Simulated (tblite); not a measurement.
**Geometry relaxation of C$_{2}$H$_{6}$ClGeO (part 1 of 4)**

The run: geometry relaxation of C$_{2}$H$_{6}$ClGeO, multiplicity 2. Method and program: GFN2-xTB, R-SCC (tblite 0.8.0).

The atoms were displaced at random from an optimised geometry.

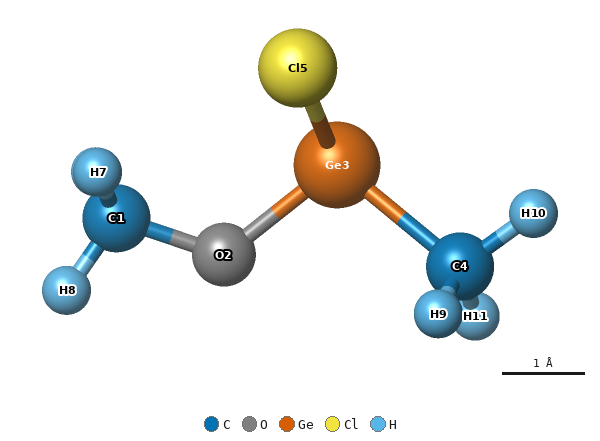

Figure 1. The structure as given in the input (ball-and-stick view, seen at a tilt; atoms are numbered from 1 in the order of the input). Sticks mark near contacts. Bond lengths as drawn: Cl–Ge 2.21 Å, C–Ge 2.00 Å, C–H 1.07 to 1.14 Å, C–O 1.39 Å and Ge–O 1.79 Å.

Input file (xtb_job.py)
```python
import json
import numpy as np
from ase.io import read
from tblite.ase import TBLite
from ase.units import kcal, mol as mol_
from ase.units import Debye
from ase.optimize import BFGS

system = read("geom.sdf")
start = system.get_positions()

system.calc = TBLite(method="GFN2-xTB", charge=0, multiplicity=2, verbosity=0)
opt = BFGS(system, trajectory="opt.traj", logfile="-")
done = opt.run(fmax=0.005, steps=300)
print("converged:", done, "after", opt.nsteps, "steps")
print(f"Potential energy: {system.get_potential_energy() / (kcal / mol_):.6f} kcal/mol")
print(f"Dipole: {np.linalg.norm(system.get_dipole_moment()) / Debye:.4f} D")
for a, q in zip(system, system.get_charges()):
    print(f"{a.symbol}{a.index + 1} {q:+.4f}")
print("Final positions (angstrom):")
for a in system:
    print(f"{a.symbol:<2} {a.x:12.6f} {a.y:12.6f} {a.z:12.6f}")
print(f"largest displacement {np.linalg.norm(system.positions - start, axis=1).max():.4f} angstrom")
json.dump(dict(energy=system.get_potential_energy(), forces=system.get_forces().tolist(), dipole=system.get_dipole_moment().tolist(), charges=system.get_charges().tolist(),
               symbols=system.get_chemical_symbols(), start=start.tolist(), final=system.positions.tolist(), success=bool(done)), open("results.json", "w"))
```

File geom.sdf
```

     RDKit          3D

 11 10  0  0  0  0  0  0  0  0999 V2000
   -1.3609    1.6350   -0.0067 C   0  0  0  0  0  0  0  0  0  0  0  0
   -0.9120    0.3294   -0.1836 O   0  0  0  0  0  0  0  0  0  0  0  0
    0.8012   -0.0486   -0.5534 Ge  0  0  0  0  0  3  0  0  0  0  0  0
    0.9593   -1.9909   -0.1092 C   0  0  0  0  0  0  0  0  0  0  0  0
    2.0360    1.1309    0.8523 Cl  0  0  0  0  0  0  0  0  0  0  0  0
   -1.4411    2.1642   -0.9621 H   0  0  0  0  0  0  0  0  0  0  0  0
   -0.7657    2.1989    0.6861 H   0  0  0  0  0  0  0  0  0  0  0  0
   -2.3444    1.5563    0.4217 H   0  0  0  0  0  0  0  0  0  0  0  0
    0.7068   -2.1200    0.9209 H   0  0  0  0  0  0  0  0  0  0  0  0
    2.0517   -2.2736   -0.2649 H   0  0  0  0  0  0  0  0  0  0  0  0
    0.3095   -2.5448   -0.7685 H   0  0  0  0  0  0  0  0  0  0  0  0
  2  1  1  0
  3  2  1  0
  4  3  1  0
  5  3  1  0
  6  1  1  0
  7  1  1  0
  8  1  1  0
  9  4  1  0
 10  4  1  0
 11  4  1  0
M  RAD  1   3   2
M  END
$$$$
```

Machine: 1 thread of Intel Xeon @ 2.50GHz (Skylake/Cascade Lake), 64 GiB of memory available, shared host.

Run as:
```bash
python xtb_job.py
```

Log
```
Step     Time          Energy          fmax
BFGS:    0 18:06:55     -487.567253        1.702922
BFGS:    1 18:06:55     -487.645321        0.916967
BFGS:    2 18:06:55     -487.675059        0.621153
BFGS:    3 18:06:55     -487.694495        0.437098
BFGS:    4 18:06:55     -487.707759        0.262325
BFGS:    5 18:06:55     -487.712333        0.217843
BFGS:    6 18:06:55     -487.716247        0.161337
BFGS:    7 18:06:55     -487.719679        0.183873
BFGS:    8 18:06:55     -487.724004        0.191366
BFGS:    9 18:06:55     -487.728065        0.200098
BFGS:   10 18:06:55     -487.731674        0.194403
BFGS:   11 18:06:55     -487.734906        0.155392
BFGS:   12 18:06:55     -487.737636        0.134137
BFGS:   13 18:06:55     -487.739445        0.123961
BFGS:   14 18:06:55     -487.740754        0.111785
BFGS:   15 18:06:55     -487.742084        0.127077
BFGS:   16 18:06:55     -487.743706        0.126401
BFGS:   17 18:06:55     -487.745538        0.127050
BFGS:   18 18:06:55     -487.747444        0.157110
BFGS:   19 18:06:55     -487.749655        0.182467
BFGS:   20 18:06:55     -487.752410        0.156291
BFGS:   21 18:06:55     -487.755089        0.133431
BFGS:   22 18:06:55     -487.756960        0.113577
BFGS:   23 18:06:55     -487.758066        0.100402
BFGS:   24 18:06:55     -487.759008        0.101257
BFGS:   25 18:06:55     -487.760083        0.097828
BFGS:   26 18:06:55     -487.761024        0.072721
BFGS:   27 18:06:55     -487.761683        0.070884
BFGS:   28 18:06:55     -487.762283        0.093833
BFGS:   29 18:06:56     -487.762992        0.091481
BFGS:   30 18:06:56     -487.763596        0.059798
BFGS:   31 18:06:56     -487.763970        0.046712
BFGS:   32 18:06:56     -487.764211        0.043641
BFGS:   33 18:06:56     -487.764437        0.050735
BFGS:   34 18:06:56     -487.764712        0.050409
BFGS:   35 18:06:56     -487.765063        0.058315
BFGS:   36 18:06:56     -487.765500        0.060097
BFGS:   37 18:06:56     -487.766031        0.068303
BFGS:   38 18:06:56     -487.766561        0.061535
BFGS:   39 18:06:56     -487.766927        0.048780
BFGS:   40 18:06:56     -487.767099        0.027448
BFGS:   41 18:06:56     -487.767182        0.020452
BFGS:   42 18:06:56     -487.767242        0.022696
BFGS:   43 18:06:56     -487.767290        0.018411
BFGS:   44 18:06:56     -487.767324        0.015889
BFGS:   45 18:06:56     -487.767359        0.021131
BFGS:   46 18:06:56     -487.767412        0.026020
BFGS:   47 18:06:56     -487.767490        0.024789
BFGS:   48 18:06:56     -487.767577        0.026004
BFGS:   49 18:06:56     -487.767650        0.023188
BFGS:   50 18:06:56     -487.767707        0.016957
BFGS:   51 18:06:56     -487.767754        0.020111
BFGS:   52 18:06:56     -487.767788        0.016502
BFGS:   53 18:06:56     -487.767809        0.011628
BFGS:   54 18:06:56     -487.767824        0.011569
BFGS:   55 18:06:56     -487.767843        0.014718
BFGS:   56 18:06:56     -487.767869        0.014922
BFGS:   57 18:06:56     -487.767900        0.015715
BFGS:   58 18:06:56     -487.767929        0.014859
BFGS:   59 18:06:56     -487.767955        0.013193
BFGS:   60 18:06:56     -487.767981        0.016293
BFGS:   61 18:06:56     -487.768003        0.013187
BFGS:   62 18:06:56     -487.768021        0.014388
BFGS:   63 18:06:56     -487.768040        0.013628
BFGS:   64 18:06:56     -487.768069        0.017887
BFGS:   65 18:06:56     -487.768122        0.023428
BFGS:   66 18:06:56     -487.768203        0.026368
BFGS:   67 18:06:56     -487.768302        0.032326
BFGS:   68 18:06:56     -487.768400        0.035037
BFGS:   69 18:06:56     -487.768484        0.025639
BFGS:   70 18:06:56     -487.768545        0.018536
BFGS:   71 18:06:56     -487.768576        0.010241
BFGS:   72 18:06:56     -487.768587        0.008580
BFGS:   73 18:06:56     -487.768592        0.007528
BFGS:   74 18:06:56     -487.768597        0.006098
BFGS:   75 18:06:56     -487.768605        0.007075
BFGS:   76 18:06:56     -487.768613        0.009130
BFGS:   77 18:06:56     -487.768624        0.011785
BFGS:   78 18:06:56     -487.768641        0.015555
BFGS:   79 18:06:56     -487.768676        0.022153
BFGS:   80 18:06:56     -487.768745        0.031437
BFGS:   81 18:06:56     -487.768852        0.036466
BFGS:   82 18:06:56     -487.768952        0.025492
BFGS:   83 18:06:56     -487.769005        0.011156
BFGS:   84 18:06:56     -487.769019        0.003902
converged: True after 84 steps
Potential energy: -11248.220872 kcal/mol
Dipole: 1.9880 D
C1 +0.0510
O2 -0.3669
Ge3 +0.3349
C4 -0.1468
Cl5 -0.2187
H6 +0.0387
H7 +0.0410
H8 +0.0531
H9 +0.0787
H10 +0.0603
H11 +0.0745
Final positions (angstrom):
C     -1.362034     1.586448    -0.024707
O     -0.692157     0.424787    -0.420537
Ge     1.055354     0.046372    -0.676510
C      0.939824    -1.960829    -0.099600
Cl     2.024303     1.094140     0.996825
H     -1.691025     2.157997    -0.897445
H     -0.737101     2.221803     0.608895
H     -2.244666     1.281926     0.544669
H      0.670903    -1.951125     0.949602
H      1.904773    -2.427771    -0.253688
H      0.172225    -2.436946    -0.694905
largest displacement 0.3370 angstrom
```

Trajectory as extended XYZ (Å, eV, eV/Å), 72 of the 85 frames kept, from step=0 to step=84
```
11
Properties=species:S:1:pos:R:3:forces:R:3 step=0 energy=-487.56725
C    -1.3609    1.6350   -0.0067   -0.5393  -0.0018  -0.3133
O    -0.9120    0.3294   -0.1836    0.2265  -0.1577   0.1207
Ge    0.8012   -0.0486   -0.5534    0.5377   0.6805  -0.7404
C     0.9593   -1.9909   -0.1092    1.5488  -0.6546  -0.2696
Cl    2.0360    1.1309    0.8523   -0.1333  -0.0733   0.0919
H    -1.4411    2.1642   -0.9621    0.0667   0.0275   0.0619
H    -0.7657    2.1989    0.6861    0.5658   0.3259   0.2610
H    -2.3444    1.5563    0.4217   -0.6816   0.0111   0.1595
H     0.7068   -2.1200    0.9209   -0.1994  -0.1704   0.4827
H     2.0517   -2.2736   -0.2649   -1.4082   0.2068   0.1264
H     0.3095   -2.5448   -0.7685    0.0164  -0.1940   0.0192
11
Properties=species:S:1:pos:R:3:forces:R:3 step=1 energy=-487.64532
C    -1.3686    1.6350   -0.0112   -0.2100   0.0450   0.1958
O    -0.9088    0.3271   -0.1819    0.1639  -0.0088   0.0854
Ge    0.8089   -0.0389   -0.5640    0.4714   0.4652  -0.6342
C     0.9814   -2.0002   -0.1130    0.1767  -0.3548   0.1582
Cl    2.0341    1.1299    0.8536   -0.1184  -0.0533   0.0898
H    -1.4402    2.1646   -0.9612    0.0246   0.0583  -0.0500
H    -0.7576    2.2036    0.6898    0.2190   0.0790  -0.0495
H    -2.3541    1.5565    0.4240   -0.4968   0.0151   0.0789
H     0.7039   -2.1224    0.9278   -0.0285  -0.0816   0.0110
H     2.0316   -2.2706   -0.2631   -0.3836  -0.0828  -0.0053
H     0.3097   -2.5476   -0.7682    0.1818  -0.0812   0.1198
11
Properties=species:S:1:pos:R:3:forces:R:3 step=2 energy=-487.67506
C    -1.3748    1.6359   -0.0080   -0.1013   0.0191   0.2146
O    -0.9045    0.3265   -0.1797    0.1484   0.1424   0.0578
Ge    0.8207   -0.0267   -0.5799    0.3360   0.2296  -0.4693
C     0.9901   -2.0099   -0.1105   -0.4857   0.0169   0.1916
Cl    2.0311    1.1285    0.8558   -0.1014  -0.0353   0.0768
H    -1.4394    2.1659   -0.9621   -0.0095   0.0031   0.0427
H    -0.7511    2.2063    0.6896    0.0408  -0.0078  -0.1233
H    -2.3669    1.5568    0.4262   -0.2675   0.0220   0.0128
H     0.7027   -2.1247    0.9296    0.0048  -0.0449  -0.0283
H     2.0189   -2.2718   -0.2628    0.2801  -0.2591  -0.0706
H     0.3137   -2.5499   -0.7656    0.1553  -0.0858   0.0952
11
Properties=species:S:1:pos:R:3:forces:R:3 step=4 energy=-487.70776
C    -1.3868    1.6376    0.0030    0.0357   0.0024   0.0381
O    -0.8909    0.3347   -0.1749    0.1780   0.1896  -0.0343
Ge    0.8485   -0.0041   -0.6194    0.0192  -0.0689  -0.0913
C     0.9837   -2.0161   -0.1022   -0.0462   0.2083  -0.0515
Cl    2.0225    1.1251    0.8619   -0.0702  -0.0248   0.0163
H    -1.4400    2.1663   -0.9580   -0.0898  -0.0417   0.1476
H    -0.7432    2.2093    0.6841   -0.1537  -0.0126  -0.0515
H    -2.3918    1.5584    0.4287    0.0836   0.0032  -0.0439
H     0.7000   -2.1295    0.9344   -0.0313   0.0278   0.0542
H     2.0159   -2.2857   -0.2650    0.1150  -0.1648   0.0192
H     0.3224   -2.5592   -0.7601   -0.0403  -0.1185  -0.0029
11
Properties=species:S:1:pos:R:3:forces:R:3 step=5 energy=-487.71233
C    -1.3886    1.6380    0.0059    0.0381  -0.0030  -0.0181
O    -0.8846    0.3400   -0.1746    0.1750   0.1170  -0.0558
Ge    0.8545   -0.0008   -0.6292   -0.0239  -0.0853  -0.0138
C     0.9822   -2.0135   -0.1017    0.0618   0.1048  -0.0770
Cl    2.0194    1.1240    0.8635   -0.0623  -0.0280  -0.0039
H    -1.4418    2.1656   -0.9543   -0.1030  -0.0115   0.1043
H    -0.7446    2.2098    0.6821   -0.1328   0.0385   0.0226
H    -2.3953    1.5587    0.4283    0.1081  -0.0203  -0.0293
H     0.6988   -2.1299    0.9366   -0.0180   0.0595  -0.0030
H     2.0170   -2.2916   -0.2650   -0.0145  -0.1018   0.0491
H     0.3234   -2.5635   -0.7590   -0.0285  -0.0698   0.0248
11
Properties=species:S:1:pos:R:3:forces:R:3 step=6 energy=-487.71625
C    -1.3892    1.6382    0.0079    0.0394  -0.0030  -0.0424
O    -0.8759    0.3465   -0.1757    0.1449   0.0236  -0.0669
Ge    0.8588    0.0001   -0.6372   -0.0236  -0.0684   0.0306
C     0.9817   -2.0096   -0.1026    0.1001  -0.0323  -0.0601
Cl    2.0156    1.1224    0.8646   -0.0519  -0.0319  -0.0199
H    -1.4455    2.1650   -0.9494   -0.1034   0.0395   0.0185
H    -0.7484    2.2111    0.6811   -0.0839   0.0948   0.0939
H    -2.3958    1.5585    0.4275    0.0829  -0.0589   0.0009
H     0.6976   -2.1289    0.9377    0.0011   0.0914  -0.0734
H     2.0177   -2.2984   -0.2640   -0.1049  -0.0427   0.0636
H     0.3238   -2.5681   -0.7574   -0.0008  -0.0120   0.0553
11
Properties=species:S:1:pos:R:3:forces:R:3 step=7 energy=-487.71968
C    -1.3885    1.6383    0.0089    0.0399   0.0064  -0.0397
O    -0.8659    0.3524   -0.1779    0.0880  -0.0399  -0.0637
Ge    0.8617   -0.0010   -0.6428    0.0103  -0.0374   0.0391
C     0.9823   -2.0065   -0.1045    0.0818  -0.1303  -0.0271
Cl    2.0115    1.1205    0.8650   -0.0381  -0.0330  -0.0265
H    -1.4508    2.1653   -0.9450   -0.0892   0.0819  -0.0587
H    -0.7536    2.2139    0.6821   -0.0363   0.1258   0.1290
H    -2.3942    1.5570    0.4268    0.0406  -0.1019   0.0307
H     0.6967   -2.1260    0.9369    0.0113   0.1114  -0.1039
H     2.0171   -2.3051   -0.2619   -0.1218  -0.0069   0.0593
H     0.3240   -2.5720   -0.7550    0.0135   0.0239   0.0615
11
Properties=species:S:1:pos:R:3:forces:R:3 step=8 energy=-487.72400
C    -1.3865    1.6387    0.0095    0.0319   0.0292  -0.0233
O    -0.8514    0.3596   -0.1822   -0.0081  -0.0699  -0.0480
Ge    0.8655   -0.0036   -0.6490    0.0706   0.0017   0.0249
C     0.9839   -2.0047   -0.1073    0.0257  -0.1892   0.0134
Cl    2.0054    1.1174    0.8651   -0.0131  -0.0295  -0.0246
H    -1.4594    2.1673   -0.9406   -0.0562   0.1108  -0.1171
H    -0.7614    2.2200    0.6858    0.0091   0.1273   0.1266
H    -2.3909    1.5528    0.4264   -0.0022  -0.1550   0.0584
H     0.6959   -2.1198    0.9339    0.0101   0.1219  -0.0870
H     2.0150   -2.3143   -0.2581   -0.0744   0.0136   0.0390
H     0.3244   -2.5768   -0.7509    0.0065   0.0391   0.0377
11
Properties=species:S:1:pos:R:3:forces:R:3 step=9 energy=-487.72807
C    -1.3838    1.6398    0.0098    0.0088   0.0556  -0.0054
O    -0.8371    0.3660   -0.1874   -0.0974  -0.0433  -0.0302
Ge    0.8707   -0.0063   -0.6547    0.1171   0.0260   0.0001
C     0.9856   -2.0057   -0.1100   -0.0325  -0.1663   0.0365
Cl    1.9991    1.1137    0.8647    0.0184  -0.0205  -0.0125
H    -1.4691    2.1713   -0.9380   -0.0150   0.1035  -0.1108
H    -0.7694    2.2283    0.6916    0.0276   0.0870   0.0753
H    -2.3873    1.5456    0.4270   -0.0120  -0.1886   0.0657
H     0.6950   -2.1114    0.9297   -0.0048   0.1154  -0.0220
H     2.0122   -2.3234   -0.2537    0.0147   0.0088   0.0128
H     0.3246   -2.5811   -0.7463   -0.0247   0.0225  -0.0095
11
Properties=species:S:1:pos:R:3:forces:R:3 step=11 energy=-487.73491
C    -1.3797    1.6450    0.0098   -0.0527   0.0505   0.0114
O    -0.8190    0.3763   -0.1980   -0.1178   0.0676  -0.0314
Ge    0.8859   -0.0097   -0.6650    0.0750   0.0257  -0.0241
C     0.9874   -2.0143   -0.1132   -0.0566  -0.0029   0.0243
Cl    1.9902    1.1066    0.8638    0.0787   0.0033   0.0250
H    -1.4858    2.1828   -0.9376    0.0408   0.0295   0.0272
H    -0.7819    2.2456    0.7037    0.0063  -0.0385  -0.0734
H    -2.3808    1.5227    0.4314    0.0291  -0.1495   0.0310
H     0.6926   -2.0909    0.9238   -0.0385   0.0693   0.0992
H     2.0095   -2.3390   -0.2457    0.1134  -0.0239  -0.0151
H     0.3221   -2.5884   -0.7404   -0.0776  -0.0312  -0.0740
11
Properties=species:S:1:pos:R:3:forces:R:3 step=12 energy=-487.73764
C    -1.3797    1.6486    0.0098   -0.0607   0.0085   0.0063
O    -0.8156    0.3814   -0.2031   -0.0457   0.0857  -0.0531
Ge    0.8944   -0.0099   -0.6694    0.0042   0.0180  -0.0141
C     0.9872   -2.0194   -0.1137   -0.0283   0.0484   0.0095
Cl    1.9889    1.1038    0.8640    0.0966   0.0105   0.0374
H    -1.4912    2.1888   -0.9375    0.0369   0.0036   0.0858
H    -0.7861    2.2521    0.7072   -0.0055  -0.0755  -0.1107
H    -2.3779    1.5088    0.4343    0.0330  -0.0893   0.0122
H     0.6906   -2.0805    0.9237   -0.0382   0.0419   0.0902
H     2.0105   -2.3452   -0.2428    0.0687  -0.0243  -0.0096
H     0.3192   -2.5917   -0.7400   -0.0609  -0.0275  -0.0538
11
Properties=species:S:1:pos:R:3:forces:R:3 step=13 energy=-487.73944
C    -1.3809    1.6510    0.0099   -0.0441  -0.0321  -0.0037
O    -0.8146    0.3858   -0.2074    0.0275   0.0584  -0.0742
Ge    0.9000   -0.0095   -0.6725   -0.0458   0.0153   0.0031
C     0.9867   -2.0224   -0.1136   -0.0038   0.0524   0.0014
Cl    1.9902    1.1022    0.8648    0.0991   0.0097   0.0370
H    -1.4938    2.1929   -0.9363    0.0129   0.0031   0.0936
H    -0.7885    2.2548    0.7075   -0.0037  -0.0756  -0.0982
H    -2.3757    1.4981    0.4367    0.0125  -0.0391   0.0067
H     0.6887   -2.0730    0.9252   -0.0264   0.0222   0.0426
H     2.0120   -2.3493   -0.2411   -0.0045  -0.0116   0.0024
H     0.3163   -2.5940   -0.7406   -0.0236  -0.0027  -0.0108
11
Properties=species:S:1:pos:R:3:forces:R:3 step=14 energy=-487.74075
C    -1.3826    1.6519    0.0100   -0.0193  -0.0566  -0.0117
O    -0.8134    0.3897   -0.2117    0.0703   0.0098  -0.0863
Ge    0.9029   -0.0086   -0.6746   -0.0578   0.0175   0.0181
C     0.9861   -2.0236   -0.1134    0.0059   0.0361   0.0012
Cl    1.9930    1.1014    0.8661    0.0916   0.0033   0.0277
H    -1.4953    2.1958   -0.9338   -0.0178   0.0168   0.0647
H    -0.7899    2.2553    0.7058    0.0084  -0.0560  -0.0565
H    -2.3743    1.4902    0.4384   -0.0147  -0.0096   0.0092
H     0.6870   -2.0676    0.9269   -0.0126   0.0097  -0.0083
H     2.0129   -2.3522   -0.2400   -0.0642   0.0047   0.0132
H     0.3140   -2.5955   -0.7412    0.0101   0.0243   0.0288
```

Cost: the tblite run behind this (11 atoms in its input) took 1.9 s of wall time on one thread of Intel Xeon Platinum 8259CL (Skylake/Cascade Lake). The machine was shared with other jobs, which can slow a run.
